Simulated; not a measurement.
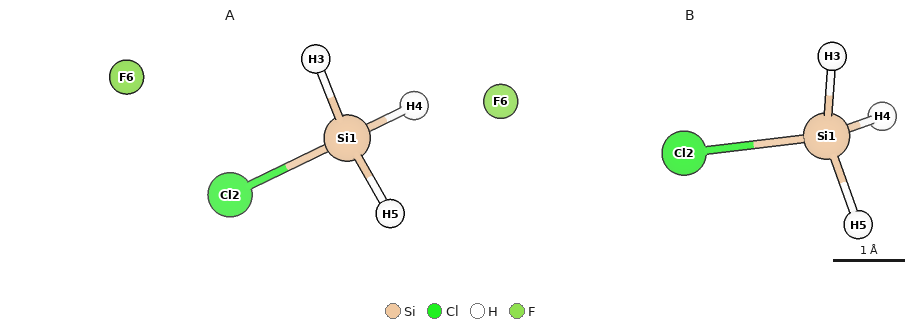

Two geometries of SiH$_{3}$ClF (multiplicity 2), drawn at one scale. One is the start of a relaxation, the other its converged end. The picture is a ball-and-stick view, seen from a free direction.

Method: UKS BHLYP-D4/def2-SVP. (collinear spin; force threshold 0.03 eV/Å; at most 50 steps)

Question: Which of the two is the end point?

Answer: Structure A is the relaxed one. The run was meant to prepare an end point of a later path (reaction) calculation, from a guessed geometry; whether the relaxed structure still is that end point isn't judged here. After 11 geometry steps the energy has fallen by 0.112 eV. The largest force component goes from 0.65 to 0.029 eV/Å. F6 moves most after the best rigid fit: 1.36 Å. Largest moves by element: F 1.36 Å, H 0.82 Å, Cl 0.76 Å, Si 0.28 Å. Among the contacts that change: Si1–Cl2 2.109 → 2.081 Å, Si1–H3 1.476 → 1.471 Å. The run took 87 s on 1 thread of Arm Neoverse V1 (shared host), peak memory 0.17 GiB.

Limits of the set-up: the start holds two separate molecules, 2.7 Å apart at their closest, whose relative position is a soft coordinate.
